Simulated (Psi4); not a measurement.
# Single-point calculation of HfHCl3O

HfHCl3O, computed with HF/def2-SVP, RHF, core potentials def2 (Psi4 1.11).

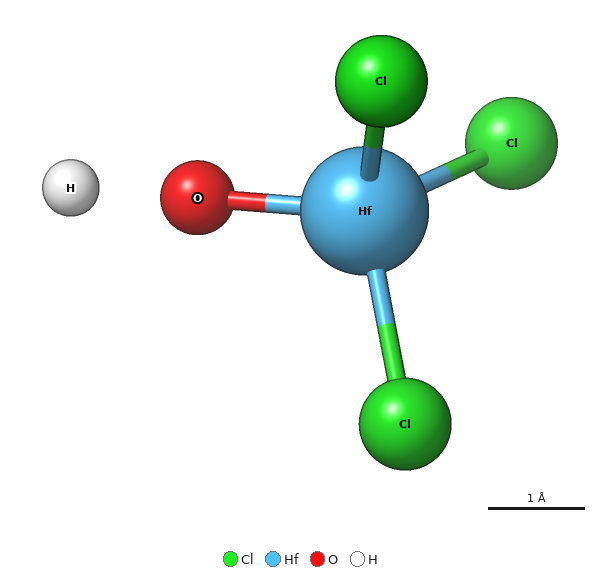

The structure as given in the input (ball-and-stick view, seen at a tilt). Sticks mark near contacts.

### The input (calc.in)
```
memory 1.6 GB

molecule {
  0 1
  Cl     0.849578    -0.517091    -2.566889
  Hf    -0.050032    -0.766551    -0.424639
  Cl    -2.289562    -1.415391    -0.580059
  Cl     1.158808    -2.381131     0.755411
  O      0.056878     0.875949     0.486781
  H      0.138420     2.124020     1.177740
  symmetry c1
}


e_tot, wfn = energy('scf/def2-SVP', return_wfn=True)
```

Run as:
```bash
psi4 -n 1 calc.in calc.out
```

### What the program printed
```
Psi4 1.11 release

   => Loading Basis Set <=

    Name: DEF2-SVP
    Role: ORBITAL
    Keyword: BASIS

    !!!  WARNING: ECP capability is in beta. Please check occupations closely.  !!!

         ---------------------------------------------------------
                                   SCF
                              RHF Reference
                        1 Threads,   1525 MiB Core
         ---------------------------------------------------------

  ==> Geometry <==

    Molecular point group: c1
    Full point group: C1

    Geometry (in Angstrom), charge = 0, multiplicity = 1:

       Center              X                  Y                   Z               Mass
    ------------   -----------------  -----------------  -----------------  -----------------
         CL           0.908500913338     0.386084924883    -2.066422792979    34.968852682000
         HF           0.008890913338     0.136624924883     0.075827207021   179.946557000000
         CL          -2.230639086662    -0.512215075117    -0.079592792979    34.968852682000
         CL           1.217730913338    -1.477955075117     1.255877207021    34.968852682000
         O            0.115800913338     1.779124924883     0.987247207021    15.994914619570
         H            0.197342913338     3.027195924883     1.678206207021     1.007825032230

  Running in c1 symmetry.

  Rotational constants: A =      0.04463  B =      0.04463  C =      0.03300 [cm^-1]
  Rotational constants: A =   1338.01196  B =   1337.92262  C =    989.33947 [MHz]
  Nuclear repulsion =  358.931764598493316

  Charge       = 0
  Multiplicity = 1
  Electrons    = 72
  Nalpha       = 36
  Nbeta        = 36

  ==> Algorithm <==

  SCF Algorithm Type is DF.
  DIIS enabled.
  MOM disabled.
  Fractional occupation disabled.
  Guess Type is SAD.
  Energy threshold   = 1.00e-06
  Density threshold  = 1.00e-06
  Integral threshold = 1.00e-12

  ==> Primary Basis <==

  Basis Set: DEF2-SVP
    Blend: DEF2-SVP
    Number of shells: 45
    Number of basis functions: 105
    Number of Cartesian functions: 114
    Spherical Harmonics?: true
    Max angular momentum: 3

  Core potential: DEF2-SVP
    Number of shells: 4
    Number of ECP primitives: 10
    Number of ECP core electrons: 60
    Max angular momentum: 3

   => Loading Basis Set <=

    Name: (DEF2-SVP AUX)
    Role: JKFIT
    Keyword: DF_BASIS_SCF

  ==> Integral Setup <==

  DFHelper Memory: AOs need 0.060 GiB; user supplied 1.118 GiB.
  SCF_SUBTYPE=INCORE selected. In-core MEM_DF algorithm will be used.
  Using in-core AOs.

  ==> MemDFJK: Density-Fitted J/K Matrices <==

    J tasked:                   Yes
    K tasked:                   Yes
    wK tasked:                   No
    Memory [MiB]:              1144
    Algorithm:                 Core
    Schwarz Cutoff:           1E-12
    Mask sparsity (%):       7.9093
    Fitting Condition:        1E-10

   => Auxiliary Basis Set <=

  Basis Set: (DEF2-SVP AUX)
    Blend: DEF2-UNIVERSAL-JKFIT
    Number of shells: 190
    Number of basis functions: 706
    Number of Cartesian functions: 919
    Spherical Harmonics?: true
    Max angular momentum: 6

  Minimum eigenvalue in the overlap matrix is 9.2587124070E-03.
  Reciprocal condition number of the overlap matrix is 2.3644045197E-03.
    Using symmetric orthogonalization.

  ==> Pre-Iterations <==

  SCF Guess: Superposition of Atomic Densities via on-the-fly atomic UHF (no occupation information).

   -------------------------
    Irrep   Nso     Nmo
   -------------------------
     A        105     105
   -------------------------
    Total     105     105
   -------------------------

  ==> Iterations <==

                           Total Energy        Delta E     RMS |[F,P]|

   @DF-RHF iter SAD: -1499.98248340979876   -1.49998e+03   0.00000e+00
   @DF-RHF iter   1: -1500.94547826260896   -9.62995e-01   5.94428e-03 ADIIS/DIIS
   @DF-RHF iter   2: -1501.00907218277439   -6.35939e-02   5.51979e-03 ADIIS/DIIS
   @DF-RHF iter   3: -1501.14303117918735   -1.33959e-01   4.62350e-04 ADIIS/DIIS
   @DF-RHF iter   4: -1501.14491693451419   -1.88576e-03   1.94586e-04 ADIIS/DIIS
   @DF-RHF iter   5: -1501.14526237138944   -3.45437e-04   6.49726e-05 DIIS
   @DF-RHF iter   6: -1501.14531464859851   -5.22772e-05   2.19812e-05 DIIS
   @DF-RHF iter   7: -1501.14532167442076   -7.02582e-06   4.67820e-06 DIIS
   @DF-RHF iter   8: -1501.14532208299420   -4.08573e-07   1.17336e-06 DIIS
   @DF-RHF iter   9: -1501.14532210469201   -2.16978e-08   3.63136e-07 DIIS
  Energy and wave function converged.

  ==> Post-Iterations <==

    Orbital Energies [Eh]
    ---------------------

    Doubly Occupied:

       1A   -104.787007     2A   -104.786982     3A   -104.786980
       4A    -20.603633     5A    -10.551368     6A    -10.551365
       7A    -10.551364     8A     -8.025312     9A     -8.025303
      10A     -8.025301    11A     -8.023716    12A     -8.023714
      13A     -8.023701    14A     -8.023657    15A     -8.023653
      16A     -8.023652    17A     -2.989399    18A     -1.683290
      19A     -1.665622    20A     -1.665622    21A     -1.233198
      22A     -1.078941    23A     -1.066747    24A     -1.066746
      25A     -0.609108    26A     -0.548906    27A     -0.548900
      28A     -0.534361    29A     -0.510720    30A     -0.510717
      31A     -0.486704    32A     -0.486703    33A     -0.480873
      34A     -0.463935    35A     -0.463933    36A     -0.455980

    Virtual:

      37A      0.018929    38A      0.085883    39A      0.091876
      40A      0.091883    41A      0.106743    42A      0.116480
      43A      0.116485    44A      0.143059    45A      0.143071
      46A      0.189067    47A      0.274586    48A      0.291318
      49A      0.291327    50A      0.325849    51A      0.325854
      52A      0.337392    53A      0.619129    54A      0.674779
      55A      0.674789    56A      0.713492    57A      0.731414
      58A      0.793509    59A      0.803240    60A      0.803252
      61A      0.846257    62A      0.846259    63A      0.886402
      64A      0.890570    65A      0.890575    66A      1.032283
      67A      1.037008    68A      1.037010    69A      1.050214
      70A      1.050216    71A      1.057696    72A      1.087947
      73A      1.087956    74A      1.095701    75A      1.149593
      76A      1.156202    77A      1.156205    78A      1.215117
      79A      1.244408    80A      1.244428    81A      1.264243
      82A      1.264253    83A      1.302147    84A      1.358160
      85A      1.361976    86A      1.361981    87A      1.373681
      88A      1.407665    89A      1.407711    90A      1.444140
      91A      1.521460    92A      1.639928    93A      1.639965
      94A      1.696401    95A      1.740135    96A      1.740159
      97A      1.811176    98A      2.286126    99A      2.981165
     100A      2.981165   101A      3.130168   102A      3.130169
     103A      3.562737   104A     71.964590   105A    706.934480

    Final Occupation by Irrep:
              A
    DOCC [    36 ]
    NA   [    36 ]
    NB   [    36 ]

  @DF-RHF Final Energy: -1501.14532210469201

   => Energetics <=

    Nuclear Repulsion Energy =            358.9317645984933165
    One-Electron Energy =               -2805.3800088227944798
    Two-Electron Energy =                 945.3029221196090930
    Total Energy =                      -1501.1453221046920135

Computation Completed

Properties will be evaluated at   0.000000,   0.000000,   0.000000 [a0]

Properties computed using the SCF density matrix

 Multipole Moments:

 ------------------------------------------------------------------------------------
     Multipole            Electronic (a.u.)      Nuclear  (a.u.)        Total (a.u.)
 ------------------------------------------------------------------------------------

 L = 1.  Multiply by 2.5417464519 to convert [e a0] to [Debye]
 Dipole X            :          1.1284567           -1.0289223            0.0995343
 Dipole Y            :         17.3423267          -15.8165436            1.5257831
 Dipole Z            :          9.6255543           -8.7801251            0.8454292
 Magnitude           :                                                    1.7471897

 ------------------------------------------------------------------------------------

	total time  =          2 seconds =       0.03 minutes

    Psi4 run time: 0:00:02.68
```

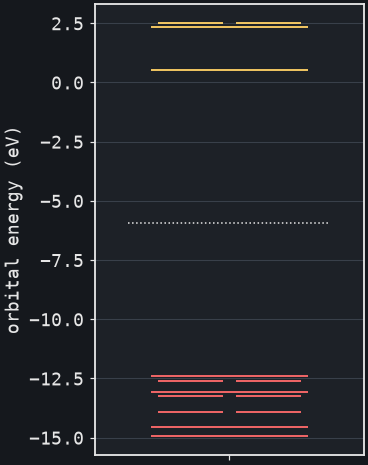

Orbital energies near the frontier; the dotted line parts filled from empty levels, and levels within 0.02 eV of each other stand side by side. Highest filled −12.41 eV, lowest empty 0.52 eV, 12.93 eV apart.

### Summary

| quantity | value |
| --- | --- |
| outcome | converged |
| total energy | −1501.145322 hartree |
| basis functions | 105 |
| HOMO | −12.41 eV |
| LUMO | 0.52 eV |
| dipole moment | 4.44 D |
| hardware | 1 thread of Intel Xeon (Granite Rapids), 64 GiB of memory available, shared host |
| wall time | 4.2 s |
| peak memory | 0.26 GiB |
